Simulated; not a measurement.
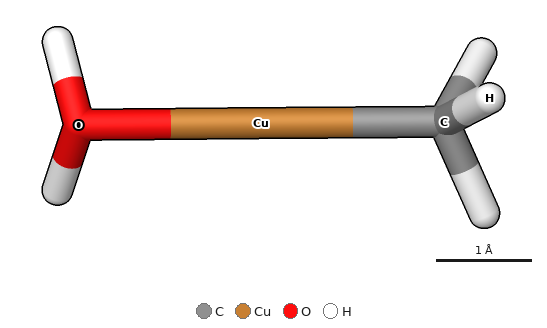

Figure 1. The starting structure (stick view, seen at a tilt). Sticks mark near contacts.

Geometry relaxation of CH$_{5}$CuO

System: CH$_{5}$CuO, SMILES [CH3][Cu-][OH2+].
Method: RKS BHLYP/def2-SVP.

It belongs to a series of runs on one base structure; here: start relaxed.

The input:
```yaml
crystal:
  periodic: [false, false, false]
  atoms:
    - { symbol: C, position_ang: [-0.73145, 1.30986, -0.47269] }
    - { symbol: Cu, position_ang: [0.2828, -0.25651, 0.01069] }
    - { symbol: O, position_ang: [1.29454, -1.81449, 0.48503] }
    - { symbol: H, position_ang: [-1.29963, 1.74468, 0.35298] }
    - { symbol: H, position_ang: [-1.46626, 1.1294, -1.2601] }
    - { symbol: H, position_ang: [-0.10713, 2.12321, -0.84767] }
    - { symbol: H, position_ang: [1.36475, -1.71296, 1.4481] }
    - { symbol: H, position_ang: [0.66239, -2.52319, 0.28366] }
basis:
  gaussian: { orbitals: def2-SVP }
hamiltonian:
  xc: bhlyp
relax:
  f_tol: 0.02
  max_steps: 40
scf:
  lower_state_search: "off"
```

Run as:
```bash
dft run input.yaml --threads 1 --pin off --max-ram 2048MiB --backend cpu --events-out ev --progress --plain --runs-dir out
```

What the program printed:
```
Error: YAML parse error: error: line 15 column 7: hamiltonian.xc: unknown variant `bhlyp`, expected one of `lda`, `lda-pw`, `pw92`, `pbe`, `pbesol`, `rpbe`, `revpbe`, `blyp`, `pbe0`, `revpbe0`, `b3lyp`, `b3lyp5`, `hse06`, `wpbeh`, `hiss`, `lc_wpbe`, `cam_b3lyp`, `hf`, `r2scan`, `r2scanh`, `r2scan0`, `r2scan50`
  --> <input>:15:7
   |
13 |   gaussian: { orbitals: def2-SVP }
14 | hamiltonian:
15 |   xc: bhlyp
   |       ^ hamiltonian.xc: unknown variant `bhlyp`, expected one of `lda`, `lda-pw`, `pw92`, `pbe`, `pbesol`, `rpbe`, `revpbe`, `blyp`, `pbe0`, `revpbe0`, `b3lyp`, `b3lyp5`, `hse06`, `wpbeh`, `hiss`, `lc_wpbe`, `cam_b3lyp`, `hf`, `r2scan`, `r2scanh`, `r2scan0`, `r2scan50`
16 | relax:
17 |   f_tol: 0.02
   |
```

Outcome:

```json
{"quantity": "outcome", "value": "refused by the program"}
{"quantity": "hardware", "value": "1 thread of Arm Neoverse V1, 24 GiB of memory available, shared host"}
```

The program refused the input: “YAML parse error: error: line 15 column 7: hamiltonian.xc: unknown variant `bhlyp`, expected one of `lda`, `lda-pw`, `pw92`, `pbe`, `pbesol`, `rpbe`, `revpbe`, `blyp`, `pbe0`, `revpbe0`, `b3lyp`, `b3lyp5`, `hse06`, `wpbeh`, `hiss`, `lc_wpbe`, `cam_b3lyp`, `hf`, `r2scan`, `r2scanh`, `r2scan0`, `r2scan50` --> …”

The BHLYP/def2-SVP relaxation behind this (8 atoms in its input) lasted 0.01 s of wall time on one thread of Arm Neoverse V1. The machine was shared, so the time is rough. The program was a development build.
